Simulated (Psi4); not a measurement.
# C2H2S (ethenethione) at r2SCAN/def2-TZVP

Aim: the vertical ionisation energy of C2H2S (ethenethione) at r2SCAN/def2-TZVP, from 2 runs. 

Program for the calculation: Psi4 1.11.

1 further run of the same task is left out (set aside as unsound or not needed).

## Step 1: The molecule

C2H2S: 5 atoms, total charge 0, spin state singlet. As SMILES, `C=C=S`. The coordinates come from a PBE0-D4/def2-TZVP relaxation.

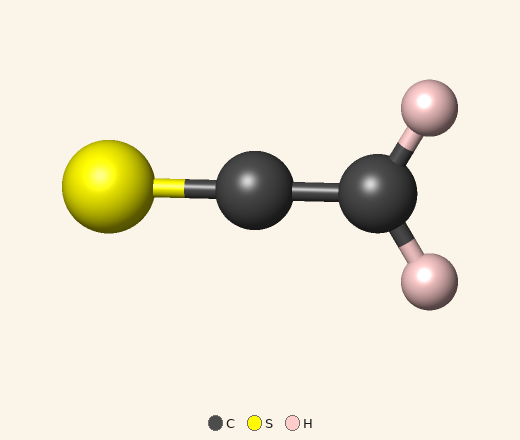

The structure, seen from a chosen angle (carbon dark grey, sulfur yellow, hydrogen pink).

## Step 2: Energy and forces at r2SCAN/def2-TZVP

File c2h2s.in:

```
memory 2200 mb

molecule system {
  0 1
  C      0.548210    -0.249340     0.104130
  C     -0.620590     0.282310    -0.117960
  S     -2.011740     0.915010    -0.382210
  H      1.399960     0.016540    -0.510810
  H      0.684170    -0.964520     0.906870
  symmetry c1
}

set globals {
  basis def2-TZVP
  puream true
  e_convergence 1e-09
  d_convergence 1e-08
  scf_type pk
  dft_radial_points 99
  dft_spherical_points 590
}

result, w = gradient('r2scan', return_wfn=True)
```

Started as:

```console
$ psi4 c2h2s.in c2h2s.out -n 1
```

c2h2s.out (excerpt; [...] marks lines left out):

```text
[...]
  Running in c1 symmetry.
[...]
  Nuclear repulsion =   79.173432669101587
[...]
  Multiplicity = 1
[...]
  Nalpha       = 15
  Nbeta        = 15
[...]
    Number of basis functions: 111
[...]
   @RKS iter   1:  -474.91871970004081    2.05583e-01   9.75144e-03 DIIS/ADIIS
[...]
   @RKS iter  12:  -475.52307469316474   -3.46745e-12   3.68793e-09 DIIS
[...]
    Orbital Energies [Eh]
    ---------------------
    Doubly Occupied:
       1A    -88.554273     2A    -10.120444     3A    -10.046466
       4A     -7.868308     5A     -5.811988     6A     -5.811405
       7A     -5.805519     8A     -0.798801     9A     -0.704960
      10A     -0.495071    11A     -0.436296    12A     -0.407613
      13A     -0.338270    14A     -0.302875    15A     -0.211034
[...]
  @RKS Final Energy:  -475.52307469316474
   => Energetics <=
    Nuclear Repulsion Energy =             79.1734326691015866
    One-Electron Energy =                -810.1849833427289695
    Two-Electron Energy =                 292.6486915481547157
    DFT Exchange-Correlation Energy =     -37.1602155676920134
    Empirical Dispersion Energy =           0.0000000000000000
    VV10 Nonlocal Energy =                  0.0000000000000000
    Total Energy =                       -475.5230746931647445
[...]
 Multipole Moments:
 ------------------------------------------------------------------------------------
     Multipole            Electronic (a.u.)      Nuclear  (a.u.)        Total (a.u.)
 ------------------------------------------------------------------------------------
 L = 1.  Multiply by 2.5417464519 to convert [e a0] to [Debye]
 Dipole X            :         -3.5946114            3.9692662            0.3746547
 Dipole Y            :          1.6350145           -1.8054212           -0.1704067
 Dipole Z            :         -0.6830263            0.7542382            0.0712119
 Magnitude           :                                                    0.4177030
[...]
  -Total Gradient:
     Atom            X                  Y                   Z
    ------   -----------------  -----------------  -----------------
       1       -0.002244186415     0.001026399776    -0.000436210701
       2        0.000248547328    -0.000111762736     0.000046620015
       3        0.002856164322    -0.001300727063     0.000544583770
       4       -0.000348707281     0.000179447485    -0.000089941176
       5       -0.000374504281     0.000144165673    -0.000038937592
[...]
```

Wall time 29 s (1 thread of Intel Xeon 6975P-C (Granite Rapids), shared host); peak memory 0.91 GiB.

## Step 3: The doublet cation, same level

File run.py:

```python
import psi4

psi4.set_memory(2200000000)
psi4.set_num_threads(1)
psi4.set_output_file('run.log', False)

mol = psi4.geometry("""
1 2
C      0.548210    -0.249340     0.104130
C     -0.620590     0.282310    -0.117960
S     -2.011740     0.915010    -0.382210
H      1.399960     0.016540    -0.510810
H      0.684170    -0.964520     0.906870
symmetry c1
""")

options = {'basis': 'def2-TZVP', 'reference': 'uks', 'puream': True, 'e_convergence': 1e-09, 'd_convergence': 1e-08, 'scf_type': 'pk', 'dft_radial_points': 99, 'dft_spherical_points': 590, 'maxiter': 100}
psi4.set_options(options)

e, wfn = psi4.gradient("R2SCAN", return_wfn=True)
psi4.oeprop(wfn, "MAYER_INDICES", "LOWDIN_CHARGES", "WIBERG_LOWDIN_INDICES")
print('gradient / Eh bohr^-1')
print(e.np.round(6))
print(f'energy = {wfn.energy():.10f} Eh')
```

Started as:

```console
$ python run.py
```

run.log (excerpt; [...] marks lines left out):

```text
[...]
  Running in c1 symmetry.
[...]
  Nuclear repulsion =   79.173432669101587
[...]
  Multiplicity = 2
[...]
  Nalpha       = 15
  Nbeta        = 14
[...]
    Number of basis functions: 111
[...]
   @UKS iter   1:  -474.70385909682318    4.20444e-01   8.48715e-03 ADIIS/DIIS
[...]
   @UKS iter  15:  -475.19973780190475   -2.95586e-12   3.32178e-09 DIIS
[...]
   @S^2 Observed:                7.802388072E-01
[...]
  @UKS Final Energy:  -475.19973780190475
   => Energetics <=
    Nuclear Repulsion Energy =             79.1734326691015866
    One-Electron Energy =                -801.8049217740742733
    Two-Electron Energy =                 284.2980441937524461
    DFT Exchange-Correlation Energy =     -36.8662928906844840
    Empirical Dispersion Energy =           0.0000000000000000
    VV10 Nonlocal Energy =                  0.0000000000000000
    Total Energy =                       -475.1997378019047460
[...]
 Multipole Moments:
 ------------------------------------------------------------------------------------
     Multipole            Electronic (a.u.)      Nuclear  (a.u.)        Total (a.u.)
 ------------------------------------------------------------------------------------
 L = 1.  Multiply by 2.5417464519 to convert [e a0] to [Debye]
 Dipole X            :         -3.0716188            3.9692662            0.8976474
 Dipole Y            :          1.3971203           -1.8054212           -0.4083009
 Dipole Z            :         -0.5836544            0.7542382            0.1705839
 Magnitude           :                                                    1.0007894
[...]
  -Total Gradient:
     Atom            X                  Y                   Z
    ------   -----------------  -----------------  -----------------
       1       -0.024961373981     0.011359141336    -0.004754113603
       2        0.058553259009    -0.026631063682     0.011124734982
       3       -0.027632744211     0.012565961301    -0.005247178269
       4       -0.004579445847    -0.000841452151     0.002608900596
       5       -0.001378058120     0.003546629887    -0.003732025136
[...]
```

The script printed:

```text
gradient / Eh bohr^-1
[[-0.024961  0.011359 -0.004754]
 [ 0.058553 -0.026631  0.011125]
 [-0.027633  0.012566 -0.005247]
 [-0.004579 -0.000841  0.002609]
 [-0.001378  0.003547 -0.003732]]
energy = -475.1997378019 Eh
```

Wall time 47 s (1 thread of Intel Xeon 6975P-C (Granite Rapids), shared host); peak memory 0.9 GiB.

## Step 4: Summary of results

Level: r2SCAN/def2-TZVP.

| quantity | value |
| --- | --- |
| singlet C2H2S: total energy | -475.52307 Eh |
| singlet C2H2S: dipole moment | 1.06 D |
| singlet C2H2S: HOMO energy | -5.74 eV |
| singlet C2H2S: LUMO energy | -2.94 eV |
| singlet C2H2S: HOMO–LUMO gap | 2.81 eV |
| singlet C2H2S: largest force on an atom | 0.164 eV/Å |
| doublet cation: total energy | -475.19974 Eh |
| doublet cation: HOMO energy (highest over α and β) | -13.88 eV |
| doublet cation: LUMO energy (lowest over α and β) | -11.80 eV |
| doublet cation: ⟨S²⟩ | 0.780 |
| doublet cation: largest force on an atom | 3.357 eV/Å |
| vertical ionisation energy (to the doublet cation) | 8.798 eV |

What this shows: Removing an electron at fixed nuclei costs 8.80 eV (849 kJ/mol). The negative HOMO energy of the first species, 5.74 eV, lies 3.06 eV below that difference.
